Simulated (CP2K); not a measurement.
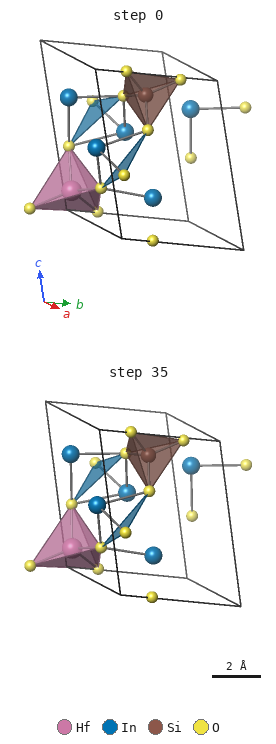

The structure of crystalline HfIn4SiO6 (a generated structure, set up in P1) before (top) and after (bottom) a relaxation, at one scale.

The picture is a polyhedral view of the cell of the calculation, seen slightly off an axis.

The run lets cell and atoms move.

Level of theory: Kohn-Sham DFT of a periodic cell, PBE with D3(BJ), GTH-PBE with UZH-DZVP basis in CP2K. Settings: k-point mesh 4 × 4 × 3; occupations fermi-dirac; smearing width 0.05 eV; target pressure 0 GPa; optimiser BFGS; no spin polarisation.

Question: Summarise the run.

Answer: Over 35 geometry steps the energy falls by 9.4 meV per atom. Largest force component: 0.47 eV/Å at the start, 0.027 eV/Å at the end. The atom that moves furthest relative to the cell is an In atom (0.15 Å along [1 −1 2]). Largest moves by element: In 0.15 Å, O 0.14 Å, Si 0.05 Å, Hf 0.05 Å. The volume changes by −5.6 %, with a 5.699 → 5.562 Å (−2.4 %), b 6.149 → 6.060 Å (−1.4 %), c 7.308 → 7.103 Å (−2.8 %), α 98.5° → 97.3°, β 111.9° → 111.3°, γ 96.5° → 96.3°. Some distances before and after: In–O 2.334 → 2.387 Å, In–O 2.570 → 2.527 Å, In–O 2.374 → 2.416 Å, In–O 2.537 → 2.569 Å. Bond angles that change, for instance: In–O–Si 128.0° → 121.1°, O–In–O 91.5° → 88.0°, In–O–Si 141.6° → 138.2°. The space group stays P1 (No. 1).

A run of the PBE+D3(BJ) cell relaxation behind this (12 atoms in its input) needed 33 min (wall time) on 6 MPI ranks of Intel Xeon Platinum 8259CL (Skylake/Cascade Lake). Launch command: `OMP_NUM_THREADS=1 mpirun -n 6 cp2k.psmp -i hfin4sio6_vcrelax.inp -o hfin4sio6_vcrelax.out`. The host was shared, so the time is rough.
